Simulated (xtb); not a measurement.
**C4H7 (charge +1): energy and gradient calculation**

C4H7, charge +1, computed with GFN0-xTB (xtb 6.7.1).

A bond length was changed on purpose from its optimised value.

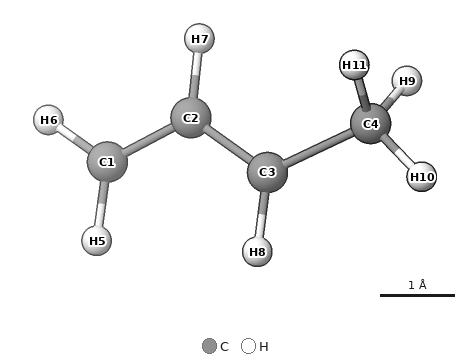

Fig. 1: The input geometry (ball-and-stick view, seen at a tilt; atoms are numbered from 1 in the order of the input). Bond lengths as drawn: C–C 1.36 to 1.65 Å and C–H 1.08 to 1.10 Å.

Input file (struc.xyz)
```
11
C4H7
C     -1.08810600     1.86327500     0.55905000
C     -0.10771600     0.99364500     0.20332000
C     -0.37663600    -0.36819500     0.00724000
C      0.76459000    -1.47699000    -0.42219000
H     -2.11037600     1.54188500     0.70450000
H     -0.88251600     2.91291500     0.71108000
H      0.90662400     1.34964500     0.06585000
H     -1.40256600    -0.69876500     0.14870000
H      1.26780000    -1.16333000    -1.34874000
H      0.38226000    -2.48847000    -0.52449000
H      1.60452000    -1.45310000     0.28781000
```

Run on 1 thread of Intel Xeon @ 2.50GHz (Skylake/Cascade Lake), 128 GiB of memory available, shared host.

Run as:
```bash
xtb struc.xyz --chrg 1 --uhf 0 --json --gfn 0 --grad > xtb.out
```

The program's output
```
* xtb version 6.7.1
   ID    Z sym.   atoms
    1    6 C      1-4
    2    1 H      5-11

           -------------------------------------------------
          |                Calculation Setup                |
           -------------------------------------------------

          program call               : xtb struc.xyz --chrg 1 --uhf 0 --json --gfn 0 --grad
          coordinate file            : struc.xyz
          omp threads                :                     1

           -------------------------------------------------
          |                 G F N 0 - x T B                 |
           -------------------------------------------------

      * Hamiltonian:
        H0-scaling (s, p, d)           2.000000    2.486800    2.270000
        zeta-weighting                 1.000000
      * Dispersion:
        s8                             2.850000
        a1                             0.800000
        a2                             4.600000
        s9                             0.000000
      * Repulsion:
        kExp                           1.500000
        rExp                           1.000000
      * Coulomb:
        alpha                          0.000000
        third order                    atomic
        anisotropic                    false
      * Polar bond correction:
        rad-shift                      0.053700
        strength                      -0.012900
        en-exp                         3.484700
        en-scale                       0.509700

          ...................................................
          :                      SETUP                      :
          :.................................................:
          :  # basis functions                  30          :
          :  # atomic orbitals                  30          :
          :  # shells                           22          :
          :  # electrons                        22          :
          :  electronic temp.          300.0000000     K    :
          :  accuracy                    1.0000000          :
          :  -> integral cutoff          0.2500000E+02      :
          :  -> integral neglect         0.1000000E-07      :
          ...................................................
  Checking positiv definite overlap ...  done.

         #    Occupation            Energy/Eh            Energy/eV
      -------------------------------------------------------------
         1        2.0000           -0.6411974             -17.4479
       ...           ...                  ...                  ...
         5        2.0000           -0.5473847             -14.8951
         6        2.0000           -0.5416145             -14.7381
         7        2.0000           -0.5245768             -14.2745
         8        2.0000           -0.5195798             -14.1385
         9        2.0000           -0.4950072             -13.4698
        10        2.0000           -0.4870231             -13.2526
        11        2.0000           -0.4652954             -12.6613 (HOMO)
        12                         -0.3643664              -9.9149 (LUMO)
        13                         -0.2213984              -6.0246
        14                         -0.1615223              -4.3952
        15                         -0.1398991              -3.8068
        16                         -0.1264115              -3.4398
       ...                                ...                  ...
        30                          0.5302883              14.4299
      -------------------------------------------------------------
                  HL-Gap            0.1009291 Eh            2.7464 eV
             Fermi-level            0.0000000 Eh            0.0000 eV

 EHT (total)                   0 d,  0 h,  0 min,  0.002 sec
 EHT setup                      ...        0 min,  0.000 sec (  3.037%)
 Coordination number            ...        0 min,  0.000 sec (  1.679%)
 EEQ model density              ...        0 min,  0.000 sec (  2.372%)
 D4 Dispersion                  ...        0 min,  0.000 sec (  6.450%)
 Integral evaluation            ...        0 min,  0.001 sec ( 29.471%)
 Cholesky factorization         ...        0 min,  0.000 sec (  1.243%)
 Zeroth order Hamiltonian       ...        0 min,  0.000 sec ( 11.987%)
 Gradient calculation           ...        0 min,  0.001 sec ( 40.316%)

         :::::::::::::::::::::::::::::::::::::::::::::::::::::
         ::                     SUMMARY                     ::
         :::::::::::::::::::::::::::::::::::::::::::::::::::::
         :: total energy             -10.554340658284 Eh    ::
         :: gradient norm              0.072788362637 Eh/a0 ::
         :: HOMO-LUMO gap              2.746419338831 eV    ::
         ::.................................................::
         :: H0 energy                -12.108499592971 Eh    ::
         :: repulsion energy           0.209286455402 Eh    ::
         :: electrostat energy         1.346687368730 Eh    ::
         :: -> Gsolv                   0.000000000000 Eh    ::
         ::    -> Gsasa                0.000000000000 Eh    ::
         ::    -> Gshift               0.000000000000 Eh    ::
         :: dispersion energy         -0.001814889445 Eh    ::
         :: short-range corr.          0.000000000000 Eh    ::
         :: add. restraining           0.000000000000 Eh    ::
         :: total charge               1.000000000000 e     ::
         :::::::::::::::::::::::::::::::::::::::::::::::::::::

           -------------------------------------------------
          |                Property Printout                |
           -------------------------------------------------

    * Orbital Energies and Occupations

         #    Occupation            Energy/Eh            Energy/eV
      -------------------------------------------------------------
         1        2.0000           -0.6411974             -17.4479
         2        2.0000           -0.6262983             -17.0424
         3        2.0000           -0.6114978             -16.6397
         4        2.0000           -0.5947749             -16.1846
         5        2.0000           -0.5473847             -14.8951
         6        2.0000           -0.5416145             -14.7381
         7        2.0000           -0.5245768             -14.2745
         8        2.0000           -0.5195798             -14.1385
         9        2.0000           -0.4950072             -13.4698
        10        2.0000           -0.4870231             -13.2526
        11        2.0000           -0.4652954             -12.6613 (HOMO)
        12                         -0.3643664              -9.9149 (LUMO)
        13                         -0.2213984              -6.0246
        14                         -0.1615223              -4.3952
        15                         -0.1398991              -3.8068
        16                         -0.1264115              -3.4398
        17                         -0.0968712              -2.6360
        18                         -0.0937170              -2.5502
        19                         -0.0885034              -2.4083
        20                         -0.0869048              -2.3648
        21                         -0.0758620              -2.0643
        22                          0.1649843               4.4895
       ...                                ...                  ...
        30                          0.5302883              14.4299
      -------------------------------------------------------------
                  HL-Gap            0.1009291 Eh            2.7464 eV
             Fermi-level            0.0000000 Eh            0.0000 eV

     #   Z          covCN         q      C6AA      α(0)
     1   6 C        2.847    -0.264    37.103     9.951
     2   6 C        2.886     0.008    29.350     8.854
     3   6 C        2.871    -0.029    30.293     8.994
     4   6 C        3.722    -0.344    31.183     8.069
     5   1 H        0.925     0.252     0.868     1.457
     6   1 H        0.926     0.268     0.811     1.408
     7   1 H        0.925     0.193     1.132     1.664
     8   1 H        0.925     0.199     1.105     1.644
     9   1 H        0.923     0.232     0.948     1.523
    10   1 H        0.925     0.251     0.873     1.461
    11   1 H        0.923     0.233     0.948     1.523

 Mol. C6AA /au·bohr⁶  :        864.498611
 Mol. C8AA /au·bohr⁸  :      21068.776698
 Mol. α(0) /au        :         46.547048

Wiberg/Mayer (AO) data.
largest (>0.10) Wiberg bond orders for each atom

 ---------------------------------------------------------------------------
     #   Z sym  total        # sym  WBO       # sym  WBO       # sym  WBO
 ---------------------------------------------------------------------------
     1   6 C    3.817 --     2 C    1.590     6 H    0.982     5 H    0.979
                             3 C    0.237
     2   6 C    3.988 --     1 C    1.590     3 C    1.423     7 H    0.968
     3   6 C    3.696 --     2 C    1.423     4 C    1.028     8 H    0.978
                             1 C    0.237
     4   6 C    3.975 --     3 C    1.028    10 H    0.989    11 H    0.962
                             9 H    0.961
     5   1 H    0.983 --     1 C    0.979
     6   1 H    0.989 --     1 C    0.982
     7   1 H    0.985 --     2 C    0.968
     8   1 H    0.987 --     3 C    0.978
     9   1 H    0.986 --     4 C    0.961
    10   1 H    0.983 --     4 C    0.989
    11   1 H    0.986 --     4 C    0.962
 ---------------------------------------------------------------------------

Topologies differ in total number of bonds
Writing topology from bond orders to xtbtopo.mol

 dipole moment from electron density (au)
     X       Y       Z
  -1.0864   1.0212   0.4028  total (Debye):    3.926

           -------------------------------------------------
          | TOTAL ENERGY              -10.554340658284 Eh   |
          | GRADIENT NORM               0.072788362637 Eh/α |
          | HOMO-LUMO GAP               2.746419338831 eV   |
           -------------------------------------------------

------------------------------------------------------------------------
------------------------------------------------------------------------
 total:
 *  cpu-time:     0 d,  0 h,  0 min,  0.013 sec
 * ratio c/w:     1.000 speedup
 SCF:
 *  cpu-time:     0 d,  0 h,  0 min,  0.003 sec
 * ratio c/w:     1.000 speedup
```

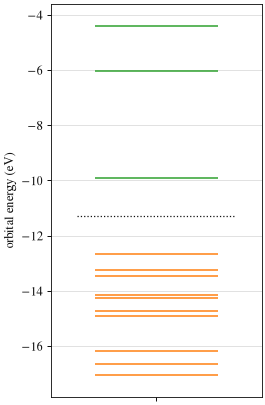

Fig. 2: Orbital energies near the frontier; the dotted line parts filled from empty levels, and levels within 0.02 eV of each other stand side by side. Highest filled −12.66 eV, lowest empty −9.91 eV, 2.75 eV apart.

Summary

| quantity | value |
| --- | --- |
| outcome | converged |
| electrons treated | 22 |
| total energy | −10.554341 hartree |
| dispersion energy | −0.001815 hartree |
| basis functions | 30 |
| largest force | 2.438 eV/Å |
| HOMO | −12.66 eV |
| LUMO | −9.91 eV |
| peak memory | 0.071 GiB |
